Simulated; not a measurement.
# 2H-VSe₂ monolayer: electron bands by spin

2H-VSe₂ monolayer, with a = 3.294 Å in the plane. Calculated with the PBE functional (a plane-wave cutoff of 420 eV and 18 × 18 × 1 k-points). The cell of 3 atoms carries a moment of 1.00 μB. Zero is the Fermi level, the same for both spins.

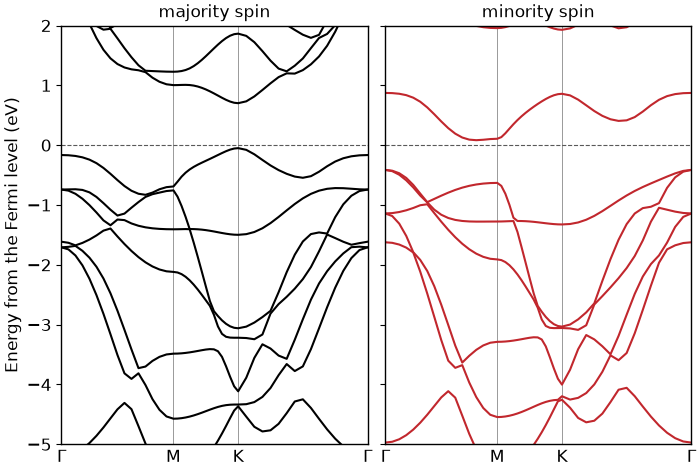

The majority spin has a gap of 0.75 eV at the Fermi level on these lines, from −0.05 to 0.70 eV. The minority spin has a gap of 0.50 eV at the Fermi level on these lines, from −0.41 to 0.08 eV. The bands are those of this one magnetic state; whether another order of the moments lies lower isn't tested here. Spin–orbit coupling isn't included.

Cost of the run (SCF, bands and DOS, PBE-D3(BJ), spin-polarised, VSe2, 3 atoms, k-mesh 18×18×1, cutoff 420 eV): 41 s of wall time on 2 threads of Arm Neoverse V2, shared host.
